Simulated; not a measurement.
**Single-point calculation, with input and output: CaHg2Ge2**

The run: single-point calculation of CaHg2Ge2 (5 atoms in the cell). Method and program: DFT, r2SCAN, plane waves, PAW, no spin polarisation.

The structure is a generated one, with these elements put on the sites of a known structure type; it need not be a known phase. Figures and captions count atoms from 1; the log counts them from 0 in places.

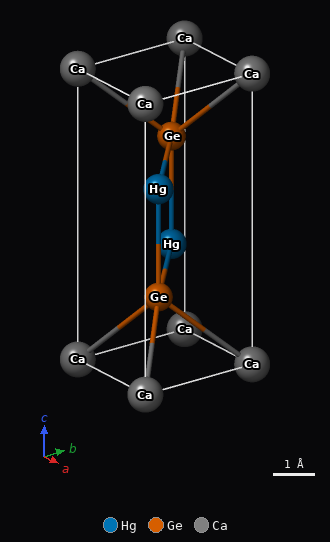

**Figure 1.** The structure (ball-and-stick view of the reduced cell, seen slightly off an axis). Near neighbours in the crystal (not all of them lie inside the picture): Hg has 4 Ge at 2.61 to 2.71 Å; Ge has 3 Ca at 3.13 Å and 4 Hg at 2.61 to 2.71 Å; Ca has 6 Ge at 3.13 Å.

The input:
```yaml
crystal:
  lattice:
    - [2.154353, 3.731448, 0.0]
    - [-2.154353, 3.731448, 0.0]
    - [0.0, 0.0, 7.294282]
  atoms:
    - { symbol: Hg, position: [0.3333, 0.3334, 0.6318] }
    - { symbol: Hg, position: [0.6667, 0.6666, 0.3682] }
    - { symbol: Ge, position: [0.3333, 0.3334, 0.2606] }
    - { symbol: Ge, position: [0.6667, 0.6666, 0.7394] }
    - { symbol: Ca, position: [0.0, 0.0, 0.0] }
  symmetry: { tolerance: 0.0003 }
kpoints:
  mp_grid: { grid: [5, 5, 3], shift: [0, 0, 0] }
magnetization:
  spin_polarized: false
scf:
  occupations: { method: fermi_dirac, width: 0.1145 }
hamiltonian:
  pseudopotentials: { kind: paw }
  xc: r2scan
basis:
  ecutwfc: 500
output:
  forces: true
  stress: true
  eigenvalues: true
  write_density: true
  write_potential: true
  elf: true
  volumetric_format: npy
```

Launch command:
```bash
dft run input.yaml --threads 1 --pin off --max-ram 2560MiB --backend cpu --events-out ev --progress --plain --runs-dir out
```

What the program printed:
```
Warning: the atoms were moved onto the symmetric positions of the space group found under crystal.symmetry.tolerance 3.0e-4 (fractional; no operation is sought that the atoms, as they stand in a round, miss by more than twice it, and no atom is moved by as much as it), and the run uses the moved positions. Before a round's move an operation carried an atom to 4.31e-4 Å from where it should land, the largest such distance. Atom 0 (counting from 0) moved farthest, by 2.49e-4 Å; the longest move in fractions of the cell, of whichever atom, is 0.24 of the tolerance, in 1 round. To run the atoms as typed, lower crystal.symmetry.tolerance until the operations that they miss are no longer found, or set crystal.symmetry.detect: false (a key that needs symmetry detection or time reversal refuses this as the deck is read). The positions used, in the order of the run's atom list: position: [0.3333333333333333, 0.3333333333333333, 0.6318]; position: [0.6666666666666666, 0.6666666666666666, 0.3682]; position: [0.3333333333333333, 0.3333333333333333, 0.2606]; position: [0.6666666666666666, 0.6666666666666666, 0.7394]; position: [0.0, 0.0, 0.0]; The lattice was moved too: crystal.lattice keeps the space group found at crystal.symmetry.tolerance 3.0e-4 only nearly: the operation that it misses by the most changes a squared length by the fraction 3.96e-7. The run uses the lattice that is a stretch of the typed one, with no rotation, onto the one that keeps every operation to a double's rounding (on a very oblique basis the stretch itself rounds by more); the deck's lattice vector that moved farthest moved by 4.93e-7 Å. To run the lattice as typed, set crystal.symmetry.tolerance under 3.96e-7, the least fraction by which an operation that the lattice misses changes a squared length (the same key also sets how far an atom may lie from its image, so lowering it can lose operations that the atoms keep only within it), or set crystal.symmetry.detect: false, as for the atoms. crystal.lattice made exact, in Å and degrees: [[2.1543527536335594, 3.731448426719241, 0.0], [-2.1543527536335594, 3.731448426719241, 0.0], [0.0, 0.0, 7.294282]]. Pasted over the deck's crystal.lattice, beside positions in fractional coordinates, it runs the same cell (given as lengths and angles, that cell in the form's own orientation, a rigid turn of the misfit's size from the one run here, for which a checkpoint.post_process_only pass over this run's state can be refused: where this run relaxes nothing, give such a pass this deck's own crystal.lattice, as typed; behind a relaxation, as crystal.lattice, the state's own cell, identity.cell in its checkpoint.json), and a matrix so pasted ends this notice, except on a very skew basis of the lattice, where the rounding of the pasted numbers themselves can read as a misfit: the cell is then moved again, and that move is told again. The lattice as run is in this notice's lattice.as_run_ang field (Run.prep()["deck_notices"] in Python, the deck_notice line of an events file, deck_notices of dft run --dry-run=json, or deck_notices in record.json in the deck's checkpoint.write directory).
Engine: dft, x86_64-unknown-linux-gnu
Pseudopotentials: kind: paw
Pseudopotential: Hg, paw, valence charge 20, recommended cutoff 500 eV (meta_gga), Hg.paw
Pseudopotential: Ge, paw, valence charge 14, recommended cutoff 500 eV (meta_gga), Ge.paw
Pseudopotential: Ca, paw, valence charge 10, recommended cutoff 500 eV (meta_gga), Ca.paw
Functional definition: r2SCAN
  parameter k0 = 0.174
  parameter k1 = 0.065
  parameter a1 = 4.9479
  exchange = r2scan_x(k0 = k0, k1 = k1, a1 = a1)
  correlation = r2scan_c
Crystal: 5 atoms, lattice volume = 117.275 Å³
Basis set: ecut = 500 eV, 2973 PW (Γ), exchange–correlation on 128×128×216 points (64 copies of the dense FFT grid, shifted against one another)
Bands: 47, of which v1, the nominal top of the filled ones, is band 39 counted from 1 (38 counted from 0)
Symmetry: 12 space group operations
Space group: P-3m1 (ITA 164), of the structure as read, at distance tolerance 1.5e-3 Å
k-points: 12 of 75
Non-local potential: Hg, projectors of the file, l = 0: 3, l = 1: 2, l = 2: 2, l = 3: 1
Non-local potential: Ge, projectors of the file, l = 0: 2, l = 1: 2, l = 2: 3, l = 3: 1
Non-local potential: Ca, projectors of the file, l = 0: 3, l = 1: 2, l = 2: 2
PAW form: soft (Blöchl's): semilocal exchange-correlation on the pseudo side does not see the compensation charge
PAW frozen core: Hg, regenerated for the run's functional (the file was generated under x = pbe(κ = 0.804, μ = 0.2195149727645171), c = pbe(β = 0.06672455060314922))
PAW frozen core: Ge, regenerated for the run's functional (the file was generated under x = pbe(κ = 0.804, μ = 0.2195149727645171), c = pbe(β = 0.06672455060314922))
PAW frozen core: Ca, regenerated for the run's functional (the file was generated under x = pbe(κ = 0.804, μ = 0.2195149727645171), c = pbe(β = 0.06672455060314922))
PAW one-centre angular grid: Hg, 590 points (default); XC on 160 Gauss nodes
PAW one-centre angular grid: Ge, 590 points (default); XC on 160 Gauss nodes
PAW one-centre angular grid: Ca, 302 points (default); XC on 160 Gauss nodes
Initial density: superposition of atomic densities (neutral atoms: chi_scale 0, normalization atom), corrected by the library's trained network
Initial wavefunctions: pseudopotential atomic-orbital guess
Functional: x = r2scan, c = r2scan; τ floored in thin density (d = 2e-4 eV/Å³)
SCF iter   1: F=—  HF=-38083.423161 eV  |F-HF|=—  |Δ(HF+E_count)|=         —  Δρ=7.62e-3  dr2=9.21e-2  dr2_τ=2.63e-2  ethr=1.77e-3  ⟨swp⟩=7.7  Hψ=2295  notcnv=0  defer=3
preconditioner: auto → LDOS  [metal: Δε(μ)=0.159 eV  Ē_g=17.923 eV  σ=0.115 eV  W_gap=0.33  n_scr=34 (ndim 8)  ℏωp=26.6 eV  f_vac=0.025  D(μ)=2.58/eV (n_scr^D=22)  β→1.0]
SCF iter   2: F=—  HF=-38083.470488 eV  |F-HF|=—  |Δ(HF+E_count)|=   4.73e-2  Δρ=4.52e-3  dr2=1.83e-2  dr2_τ=3.21e-3  ethr=1.18e-4  ⟨swp⟩=2.6  Hψ=1117  notcnv=0  defer=10
SCF iter   3: F=—  HF=-38083.459372 eV  |F-HF|=—  |Δ(HF+E_count)|=   1.11e-2  Δρ=1.39e-3  dr2=3.58e-3  dr2_τ=5.43e-5  ethr=2.34e-5  ⟨swp⟩=2.0  Hψ=1006  notcnv=0  defer=10
SCF iter   4: F=—  HF=-38083.458329 eV  |F-HF|=—  |Δ(HF+E_count)|=   1.04e-3  Δρ=4.73e-4  dr2=4.58e-4  dr2_τ=2.59e-5  ethr=4.59e-6  ⟨swp⟩=2.0  Hψ=915  notcnv=0  defer=10
SCF iter   5: F=—  HF=-38083.458301 eV  |F-HF|=—  |Δ(HF+E_count)|=   2.86e-5  Δρ=1.20e-4  dr2=2.43e-5  dr2_τ=1.83e-6  ethr=5.87e-7  ⟨swp⟩=2.0  Hψ=797  notcnv=0  defer=10
SCF iter   6: F=—  HF=-38083.458311 eV  |F-HF|=—  |Δ(HF+E_count)|=   1.02e-5  Δρ=3.38e-5  dr2=1.41e-6  dr2_τ=1.94e-7  ethr=3.11e-8  ⟨swp⟩=2.0  Hψ=926  notcnv=0  defer=10
SCF iter   7: F=—  HF=-38083.458312 eV  |F-HF|=—  |Δ(HF+E_count)|=   1.03e-6  Δρ=8.87e-6  dr2=1.51e-7  dr2_τ=6.21e-9  ethr=1.81e-9  ⟨swp⟩=2.0  Hψ=779  notcnv=0  defer=10
SCF iter   8: F=-38083.458312 eV  HF=-38083.458312 eV  |F-HF|=1.32e-8  |Δ(HF+E_count)|=   6.80e-8  Δρ=2.98e-6  dr2=2.09e-8  dr2_τ=2.07e-9  ethr=1.28e-10  ⟨swp⟩=12.8  Hψ=3745  notcnv=0
SCF 1 converged in 8 iterations: F = -38083.458312 eV  dr2 = 2.09e-8
  greatest PAW one-centre occupation: 1.001 electrons in one spin orbital (limit 2), on the Hg atom at site 1 (counted from 0), in its partial waves of l = 0
```

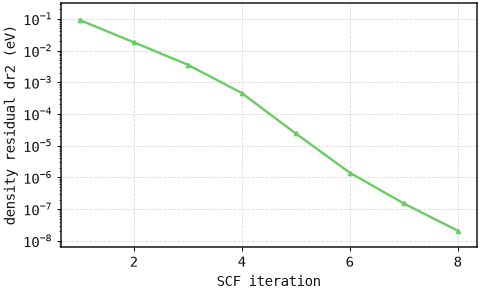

**Figure 2.** Convergence of the self-consistent field: density residual dr2 against the SCF iteration. The residual falls at every step.

```
SCF converged after 8 iterations
Free energy (F): -38083.458312 eV
Harris-Foulkes:  -38083.458312 eV  (|F-HF|=1.32e-8)
Internal energy: -38083.350466 eV  (E = F + TS)
E sigma→0 (E₀):  -38083.404389 eV
Entropy (-TS):   -0.107846 eV (-21.569 meV/atom)
Fermi energy:    11.241054 eV
--- Per-component energies (eV) ---
  E_band       = -1333.137666
  E_kinetic    = 1709.281056
  E_local      = -12214.676334  (includes V_loc(G=0)·N_el)
  E_nonlocal   = 1044.428273
  E_hartree    = 5302.385699
  E_xc         = -694.104861
  E_vxc        = -914.026433  (∫ρ·V_xc dr)
  E_paw        = -24868.922275  (= ΣΔE_a)
  E_vpaw       = -1623.003303  (= ΣTr[D̂ρ^β])
  E_aug_tail   = 0.000781  (compensation charges beyond the density's cutoff)
  E_vtau       = 60.082004  (kinetic-family band-sum trace: ∫τ·v_τ [+ j·A + Jᵃ·Aᵃ] dr)
  E_ewald      = -8359.052753
  E_core_change = -2.690052  (= ΣΔE_core)
  E_smearing   = -0.107846  (= −TS)
  E_closure    = -0.000000  (closes the sum)
  Σ components = -38083.458312   (vs F -38083.458312, Δ=0.00e0)
--- Forces (eV/Å), atoms counted from 1 ---
  atom   1  Hg     0.00000000    -0.00000000     0.41422204
  atom   2  Hg    -0.00000000     0.00000000    -0.41422204
  atom   3  Ge     0.00000000     0.00000000    -0.78067490
  atom   4  Ge    -0.00000000    -0.00000000     0.78067490
  atom   5  Ca     0.00000000    -0.00000000     0.00000000
  max |Σ_I F_I| component: 2.22e-16 eV/Å
--- Stress (GPa, compression-positive) ---
        4.514166       0.000000      -0.000000
        0.000000       4.514166       0.000000
       -0.000000      -0.000000       3.299359
  P = ⅓ Tr σ = 4.1092 GPa (41.092 kbar)
--- Band table (eV; the first three rows and the last of 12) ---
  k-point 0: bands = ["-106.7474", "-106.7464", "-54.5688", "-54.5688", "-54.5591", "-54.5576", "-54.5576", "-54.5454", "-31.8611", "-13.7805", "-13.7805", "-13.7781", "-13.7781", "-13.7559", "-13.7546", "-13.7490", "-13.7490", "-13.7477", "-13.7477", "-12.0197", "-11.9654", "-11.9654", "-0.2598", "0.7929", "2.7317", "2.7317", "2.7897", "2.7897", "3.4226", "3.4226", "3.6708", "3.8399", "4.0008", "4.0008", "6.2520", "11.3723", "11.3723", "11.6511", "13.0682", "13.1303", "13.1899", "13.1899", "13.7540", "14.2381", "14.2381", "15.2018", "15.2018"]
  k-point 1: bands = ["-106.7474", "-106.7464", "-54.5688", "-54.5688", "-54.5591", "-54.5576", "-54.5576", "-54.5454", "-31.8611", "-13.7806", "-13.7806", "-13.7780", "-13.7780", "-13.7558", "-13.7546", "-13.7488", "-13.7488", "-13.7479", "-13.7479", "-12.0199", "-11.9654", "-11.9654", "-0.1250", "0.6680", "2.7253", "2.7253", "2.7933", "2.7933", "3.4060", "3.4304", "3.4304", "3.7109", "3.9942", "3.9942", "7.2244", "10.7189", "11.6738", "11.6738", "12.1055", "12.4822", "12.4822", "13.5966", "14.4227", "14.4227", "14.9832", "15.7396", "15.7396"]
  k-point 2: bands = ["-106.7473", "-106.7465", "-54.5692", "-54.5691", "-54.5626", "-54.5573", "-54.5538", "-54.5457", "-31.8603", "-13.7808", "-13.7800", "-13.7798", "-13.7777", "-13.7553", "-13.7543", "-13.7496", "-13.7492", "-13.7476", "-13.7470", "-12.0148", "-11.9827", "-11.9691", "0.0814", "0.9283", "2.7302", "2.8200", "2.8413", "2.9016", "3.3386", "3.4022", "3.6645", "3.7696", "3.9857", "4.2061", "6.8134", "8.5011", "10.2800", "10.7463", "11.9271", "12.1069", "13.3444", "13.8456", "14.4567", "14.9786", "15.1536", "15.4251", "16.0441"]
  k-point 11: bands = ["-106.7470", "-106.7468", "-54.5705", "-54.5685", "-54.5666", "-54.5564", "-54.5489", "-54.5474", "-31.8584", "-13.7829", "-13.7801", "-13.7789", "-13.7785", "-13.7541", "-13.7539", "-13.7492", "-13.7488", "-13.7482", "-13.7468", "-12.0094", "-12.0038", "-11.9871", "1.0010", "1.1262", "2.9279", "2.9881", "3.0109", "3.1918", "3.3037", "3.4604", "3.5068", "3.8386", "4.4336", "4.6709", "5.7502", "6.5794", "8.2950", "9.5547", "10.2561", "10.7114", "13.7055", "13.9129", "15.0476", "15.4494", "15.6192", "16.0673", "16.6779"]
```

File rho_z.tsv:
```
# z_ang	rho[e/angstrom^3]
# format = dft-planar-average/11
# lattice	2.154352754	3.731448427	0.000000000
# lattice	-2.154352754	3.731448427	0.000000000
# lattice	0.000000000	0.000000000	7.294282000
# sites	5
# site	80	0.000000000	2.487632284	4.608527368
# site	80	0.000000000	4.975264569	2.685754632
# site	32	0.000000000	2.487632284	1.900889889
# site	32	0.000000000	4.975264569	5.393392111
# site	20	0.000000000	0.000000000	0.000000000
0.000000	5.335352e-1
0.135079	5.110853e-1
0.270159	4.478129e-1
0.405238	3.580445e-1
0.540317	2.661407e-1
0.675396	1.950711e-1
0.810476	1.556687e-1
0.945555	1.456254e-1
1.080634	1.585012e-1
1.215714	1.931335e-1
1.350793	2.620442e-1
1.485872	4.088510e-1
1.620952	6.995473e-1
1.756031	1.101524e0
1.891110	1.380461e0
2.026189	1.351145e0
2.161269	1.174228e0
2.296348	1.100919e0
2.431427	1.159107e0
2.566507	1.238982e0
2.701586	1.247393e0
2.836665	1.152063e0
2.971745	9.699739e-1
3.106824	7.461567e-1
3.241903	5.301111e-1
3.376982	3.611547e-1
3.512062	2.611112e-1
3.647141	2.302236e-1
3.782220	2.611112e-1
3.917300	3.611547e-1
4.052379	5.301111e-1
4.187458	7.461567e-1
4.322537	9.699739e-1
4.457617	1.152063e0
4.592696	1.247393e0
4.727775	1.238982e0
4.862855	1.159107e0
4.997934	1.100919e0
5.133013	1.174228e0
5.268093	1.351145e0
5.403172	1.380461e0
5.538251	1.101524e0
5.673330	6.995473e-1
5.808410	4.088510e-1
5.943489	2.620442e-1
6.078568	1.931335e-1
6.213648	1.585012e-1
6.348727	1.456254e-1
6.483806	1.556687e-1
6.618886	1.950711e-1
6.753965	2.661407e-1
6.889044	3.580445e-1
7.024123	4.478129e-1
7.159203	5.110853e-1
```

File v_z.tsv:
```
# z_ang	v_es[eV]	v_tot[eV]
# format = dft-planar-average/11
# xc	r2scan
# density_cutoff_ev	2000
# datasets	Hg=:simpson_from_first_knot:soft:shift=0	Ge=:simpson_from_first_knot:soft:shift=0	Ca=:simpson_from_first_knot:soft:shift=0
# lattice	2.154352754	3.731448427	0.000000000
# lattice	-2.154352754	3.731448427	0.000000000
# lattice	0.000000000	0.000000000	7.294282000
# sites	5
# site	80	0.000000000	2.487632284	4.608527368
# site	80	0.000000000	4.975264569	2.685754632
# site	32	0.000000000	2.487632284	1.900889889
# site	32	0.000000000	4.975264569	5.393392111
# site	20	0.000000000	0.000000000	0.000000000
0.000000	4.327385e0	-5.089002e0
0.135079	4.610527e0	-4.758018e0
0.270159	5.410680e0	-3.772574e0
0.405238	6.582350e0	-2.516556e0
0.540317	7.901853e0	-7.591693e-1
0.675396	9.108859e0	5.914793e-1
0.810476	9.985521e0	1.644551e0
0.945555	1.036814e1	2.059154e0
1.080634	1.013999e1	1.417672e0
1.215714	9.449801e0	1.847055e-1
1.350793	8.557345e0	-1.237358e0
1.485872	7.567813e0	-2.759743e0
1.620952	6.496631e0	-4.387034e0
1.756031	5.262071e0	-6.145464e0
1.891110	3.841208e0	-8.150966e0
2.026189	2.477842e0	-9.971101e0
2.161269	1.491448e0	-1.141806e1
2.296348	1.053856e0	-1.210709e1
2.431427	1.175697e0	-1.208214e1
2.566507	1.793977e0	-1.139149e1
2.701586	2.769985e0	-1.016486e1
2.836665	3.863940e0	-8.620479e0
2.971745	4.959848e0	-6.915956e0
3.106824	6.169021e0	-5.090999e0
3.241903	7.543612e0	-3.018407e0
3.376982	8.968294e0	-8.938387e-1
3.512062	1.015438e1	6.886643e-1
3.647141	1.064583e1	1.453647e0
3.782220	1.015438e1	6.886643e-1
3.917300	8.968294e0	-8.938387e-1
4.052379	7.543612e0	-3.018407e0
4.187458	6.169021e0	-5.090999e0
4.322537	4.959848e0	-6.915956e0
4.457617	3.863940e0	-8.620479e0
4.592696	2.769985e0	-1.016486e1
4.727775	1.793977e0	-1.139149e1
4.862855	1.175697e0	-1.208214e1
4.997934	1.053856e0	-1.210709e1
5.133013	1.491448e0	-1.141806e1
5.268093	2.477842e0	-9.971101e0
5.403172	3.841208e0	-8.150966e0
5.538251	5.262071e0	-6.145464e0
5.673330	6.496631e0	-4.387034e0
5.808410	7.567813e0	-2.759743e0
5.943489	8.557345e0	-1.237358e0
6.078568	9.449801e0	1.847055e-1
6.213648	1.013999e1	1.417672e0
6.348727	1.036814e1	2.059154e0
6.483806	9.985521e0	1.644551e0
6.618886	9.108859e0	5.914793e-1
6.753965	7.901853e0	-7.591693e-1
6.889044	6.582350e0	-2.516556e0
7.024123	5.410680e0	-3.772574e0
7.159203	4.610527e0	-4.758018e0
```

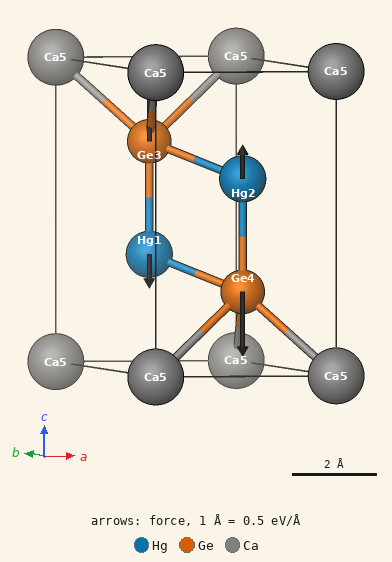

**Figure 3.** Forces on the atoms as black arrows (ball-and-stick view of the reduced cell, seen at an oblique angle; atoms are numbered from 1 in the order of the input). The largest act on Ge3, Ge4 (0.78 eV/Å); Hg1, Hg2 (0.41 eV/Å). The geometry is not a stationary point of this energy.

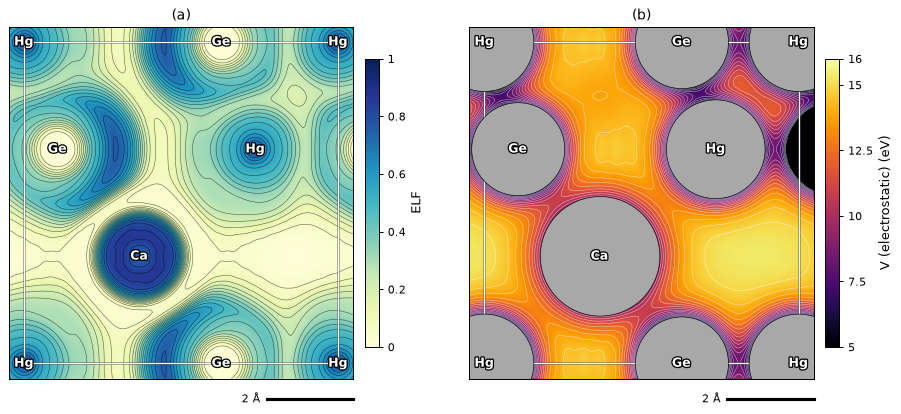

**Figure 4.** (a) ELF; (b) electrostatic potential energy of an electron on the (110) plane of the conventional cell. Grey discs, where drawn, cover atomic cores. Atoms in the plane: Hg, Ge and Ca. Hg–Ge (2.61 Å): the ELF is about 0.35 at the midpoint (no localised pair between them). Ca–Ge (3.13 Å): the ELF peaks at about 0.65 in the valence shell of Ge, 1.3 Å from its nucleus, and drops to about 0.05 between the two atoms, as expected for ionic bonding with no shared pair. Hg–Ge (2.71 Å): the ELF is about 0.35 at the midpoint (no localised pair between them). The strong features right at Hg and Ca lie inside the PAW spheres (semicore, d or f shells) and say nothing about bonding. Outside the cores the potential energy rises away from the atoms and is highest about 2.7 Å from the nearest atoms; outside the discs it spans about 10 eV, and its zero is arbitrary. Core electrons are frozen (PAW), so the fields are smoothed inside the atomic spheres.

Key numbers:

| quantity | value |
| --- | --- |
| outcome | converged |
| space group (tolerance 0.01 Å) | P-3m1 (164) |
| electrons treated | 78 |
| free energy | −38083.4583 eV |
| Fermi energy | 11.241 eV |
| pressure | 4.11 GPa |
| largest force (length of the vector) | 0.781 eV/Å |
| hardware | 1 thread of Intel Xeon (Granite Rapids), 96 GiB of memory available, shared host |
| wall time | 6.3 s |
| peak memory | 0.69 GiB |

Notes:

Warnings of the run: the structure was made exactly symmetric. Spin–orbit coupling is left out, which matters for Hg.
